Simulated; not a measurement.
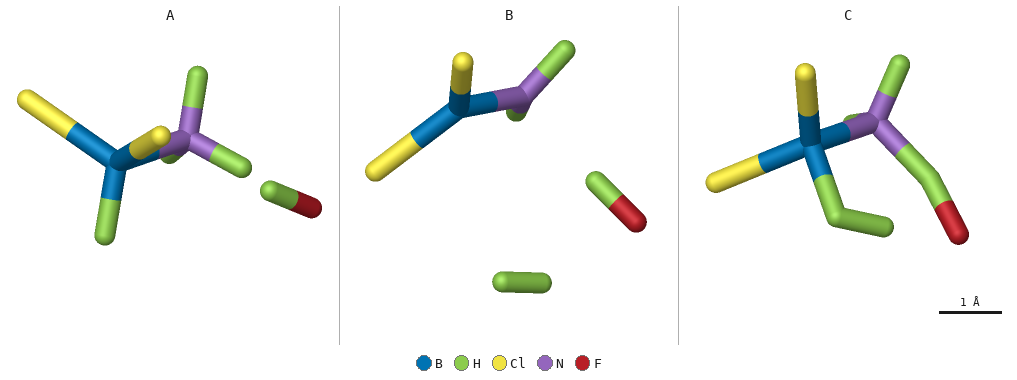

Three geometries of BNH5Cl2F: a saddle point and the two minima that it joins, in shuffled order. A stick model, seen from a free direction. Sticks join atoms that are closer than about 1.2 times the sum of their covalent radii (a little more with hydrogen).

Stationary points at PBE0-D4/def2-TZVP, single-point energies with CCSD(T)/CBS, PBE-QIDH, CAM-B3LYP-D4 (def2-TZVPP where no basis is named). The energies are electronic, without zero-point or thermal terms, and both ends are the minima reached downhill from the saddle, with any fragments still in contact. CCSD(T)/CBS stands for a frozen-core estimate: MP2 correlation extrapolated from def2-TZVPP and def2-QZVPP, CCSD(T) minus MP2 from the smaller set.

**Which frame is the transition state, what reaction does it lead through, and what barrier is to be expected?**

Frame C is the saddle point. Counted by bonded pieces, A holds BH₄NCl₂ + HF and B holds BH₂NCl₂ + HF + H₂. From A over the saddle to B, bonds form: H–H (3.06 → 0.86 → 0.75 Å), F–H (1.91 → 1.12 → 0.94 Å). Bonds break: B–H (1.20 → 1.45 → 3.48 Å), H–N (1.03 → 1.30 → 1.87 Å), F–H (0.95 → 1.42 → 2.63 Å). The saddle has one imaginary mode, 1045i cm⁻¹. With CCSD(T)/CBS the barrier is 164.6 kJ/mol from A and 125.9 kJ/mol from B, and B lies 38.7 kJ/mol above A.

```
       level  barrier from A (kJ/mol)  barrier from B (kJ/mol)  B less A (kJ/mol)
 CCSD(T)/CBS                    164.6                    125.9               38.7
    PBE-QIDH                    158.7                    112.0               46.8
CAM-B3LYP-D4                    151.9                    115.0               36.9
```

Against CCSD(T)/CBS, PBE-QIDH comes closest on the barrier from A (−5.9 kJ/mol) and CAM-B3LYP-D4 misses most (−12.7 kJ/mol).

Run times: 9 of the runs behind this (inputs of 10 atoms) took 1.9 to 88 s of wall time each (median 3.5 s), on 8 threads of Arm Neoverse V1. For example: CAM-B3LYP-D4/def2-TZVPP (3 runs), 1.9 to 2.1 s each; PBE0-D4/def2-TZVP vibrational analysis (3 runs), 80 to 88 s each. Launch command: `dft run in.yaml --threads 8 --pin off --events-out ev --progress --plain --max-ram 19148MiB`. The times give a sense of scale, and aren't a controlled comparison. The hosts were shared, so the times are rough. The program was a development build.
